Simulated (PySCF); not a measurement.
C4H8N2Si2

```
atom    x (Å)    y (Å)    z (Å)
   C  -2.1657   0.1065  -0.6753
   C  -0.7962  -0.2073  -0.1688
   C  -0.2483  -1.4251  -0.1910
  Si   1.4947  -1.5848   0.4886
   N   1.6625   0.1041   0.8922
  Si   0.3105   1.1271   0.5806
   C   0.7248   2.4258  -0.7046
   N   0.9642   3.2257  -1.4892
   H  -2.7864   0.4888   0.1353
   H  -2.6449  -0.7759  -1.0972
   H  -2.1136   0.8805  -1.4411
   H  -0.7965  -2.2685  -0.5935
   H   2.4955  -1.9791  -0.5062
   H   1.5816  -2.4029   1.7027
   H   2.5098   0.4595   1.2974
   H  -0.1998   1.8345   1.7587
```

Geometry: GFN2-xTB.

All numbers below come from CAM-B3LYP/def2-SVPD, SCF density, gas phase in PySCF 2.14.0.

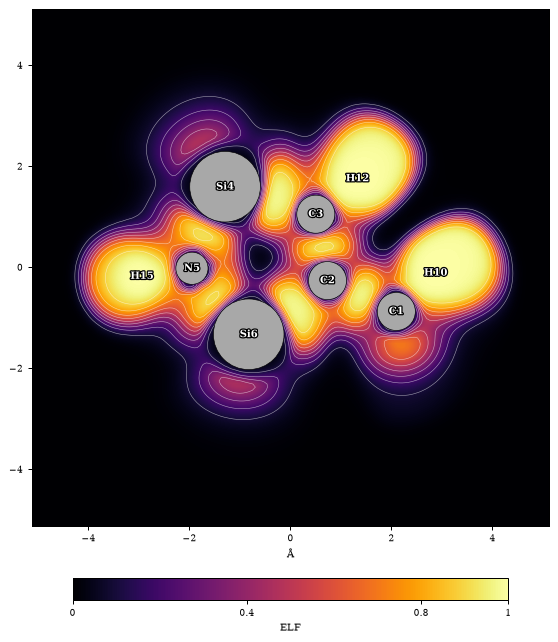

Figure 1. ELF on the plane of atoms C2, Si6 and N5. Grey discs cover the atomic cores.

### Describe what can be read from this map.

- The plane passes through C, Si, N and H nuclei.
- C–C (1.34 Å): the ELF peaks at about 0.90 between the atoms: a short, multiple covalent bond.
- Si–N (1.72 Å): the ELF peaks at about 0.90 between the atoms (a polar covalent bond).
- C–Si (1.89 Å): the ELF peaks at about 1 between the atoms (a covalent bond).
- N–H (1.00 Å): the ELF climbs to about 1 towards the hydrogen, as it does in any bond to H: a covalent bond by its length.
- C–C (1.49 Å): the ELF peaks at about 0.95 between the atoms: a covalent bond.

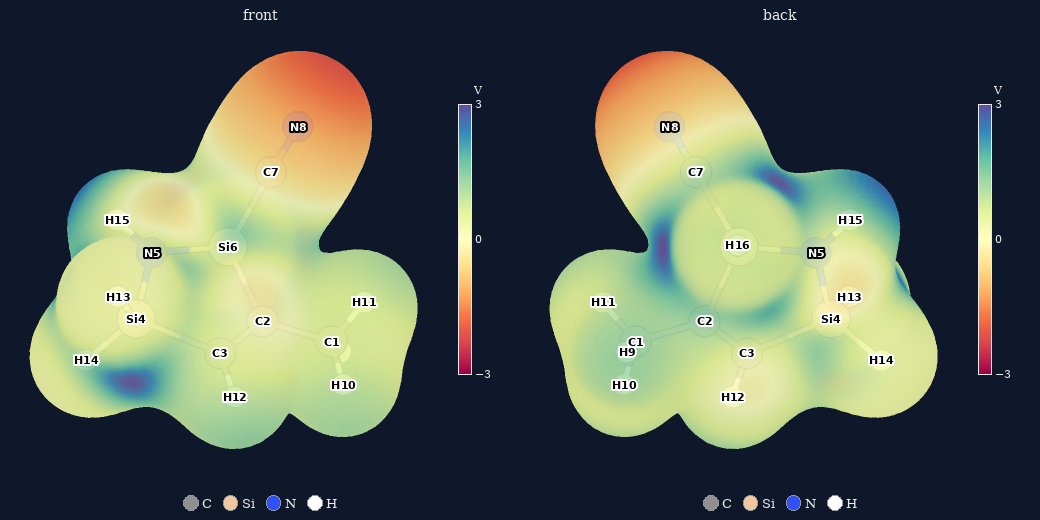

Figure 2. The electrostatic potential painted on the density surface at 0.004 e/bohr³, seen from the front and from behind; the colour scale runs from red (negative) to blue (positive).

### Describe the electrostatic potential map.

The most negative region (about −2.0 V) lies over N8, the most positive (about +2.9 V) over Si4 and Si6. N8 is a likely acceptor of a hydrogen bond.

### What dipole moment does the calculation give?

Its dipole moment is 3.82 D.

Time and hardware: the TDDFT CAM-B3LYP/def2-SVPD run behind this (16 atoms in its input) took 90 s of wall time on one thread of Arm Neoverse V1, with a peak memory of 1 GiB. The host was shared, so the time is rough.
